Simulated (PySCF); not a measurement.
**C₂H₆O₂Ra: single-point calculation**

C₂H₆O₂Ra (Ra(OCH3)2), computed with RKS PBE0, Ra CRENBL with ECP78, O def2-SVP, C def2-SVP, H def2-SVP; non-relativistic Hamiltonian with a scalar-relativistic core potential; density fitting (PySCF 2.14.0).

It belongs to a series of runs on one base structure; here: finer grid at the relaxed geometry.

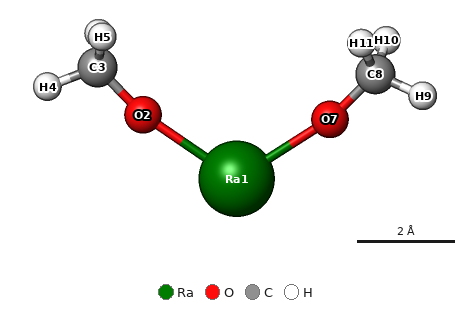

The input geometry (ball-and-stick view, seen at a tilt; atoms are numbered from 1 in the order of the input). Sticks mark near contacts. Bond lengths as drawn: C–H 1.11 to 1.12 Å, C–O 1.37 Å and O–Ra 2.36 Å.

Input:
```python
mol = gto.M(atom='''
Ra     0.00000    -0.00525    -0.39200
O      1.95940     0.00518     0.91883
C      2.91308     0.01126     1.90063
H      3.93334     0.24682     1.51670
H      2.71810     0.75826     2.70485
H      3.01326    -0.96724     2.42562
O     -1.95940     0.00518     0.91883
C     -2.91308     0.01126     1.90063
H     -3.93334     0.24682     1.51670
H     -3.01326    -0.96724     2.42562
H     -2.71810     0.75826     2.70485''',
    basis={'Ra': 'CRENBL', 'O': 'def2-SVP', 'C': 'def2-SVP', 'H': 'def2-SVP'},
    ecp={'Ra': 'CRENBL'},
    charge=0, spin=0)
mf = dft.RKS(mol, xc='PBE0')
mf.grids.atom_grid = (75, 302)  # f atoms: at least (60, 302), unpruned
mf = mf.density_fit()  # Ra AutoAux, O def2-universal-JKFIT, C def2-universal-JKFIT, H def2-universal-JKFIT
mf.conv_tol = 1e-09; mf.max_cycle = 55
mf.kernel(dm0)
```

The script is an equivalent of the set-up of the self-consistent field. The run itself was carried out by a driver, which started from the orbitals of the step before it where there was one and computed the further properties.

Machine: 2 threads of Arm Neoverse V2, 24 GiB of memory available, shared host.

Run as:
```bash
OMP_NUM_THREADS=2 python <driver script>
```

The program's output:
```
init E= -253.974175019558
  HOMO = -0.205450435753974  LUMO = -0.0524732946319055  gap/eV = 4.16272
cycle= 1 E= -253.974175348533  delta_E= -3.29e-07  |g|= 0.000111  |ddm|= 0.00122
  HOMO = -0.205429859832501  LUMO = -0.0524631641346893  gap/eV = 4.16244
cycle= 2 E= -253.974175348828  delta_E= -2.96e-10  |g|= 0.000116  |ddm|= 0.000233
  HOMO = -0.205434261144753  LUMO = -0.0524641200229503  gap/eV = 4.16253
cycle= 3 E= -253.974175351668  delta_E= -2.84e-09  |g|= 2.32e-05  |ddm|= 0.000115
  HOMO = -0.20543115272544  LUMO = -0.0524642699252489  gap/eV = 4.16244
cycle= 4 E= -253.974175351715  delta_E= -4.71e-11  |g|= 1.63e-05  |ddm|= 4.66e-05
  HOMO = -0.205435616321802  LUMO = -0.0524641827828063  gap/eV = 4.16256
Extra cycle  E= -253.974175351592  delta_E= 1.23e-10  |g|= 2.94e-05  |ddm|= 6.07e-05
converged SCF energy = -253.974175351592
```

Results in brief:

```csv
quantity,value
outcome,converged
total energy,−253.974175 hartree
HOMO,−5.59 eV
LUMO,−1.43 eV
largest force (length of the vector),0.021 eV/Å
dipole moment,6.29 D
wall time,21 s (CPU time 42 s)
peak memory,2.8 GiB
```
